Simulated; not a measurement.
# Free-standing square Mn monolayer, spacing 2.54 A from above and from the side

Free-standing square Mn monolayer, spacing 2.54 A; a = 2.540 Å in the plane. The atoms were relaxed with PBE.

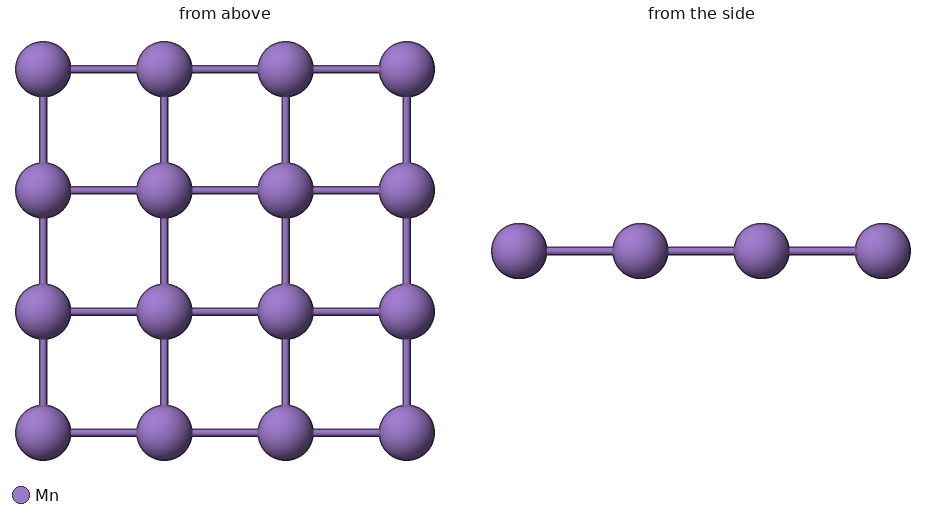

All atoms lie in one plane. Around each Mn lie four Mn, in a flat square, 2.54 Å away.

Run time: 1.4 s on 4 threads of Arm Neoverse V2, shared host (relaxation of atoms, PBE, spin-polarised, Mn, 1 atom, k-mesh 14×14×1, cutoff 420 eV).
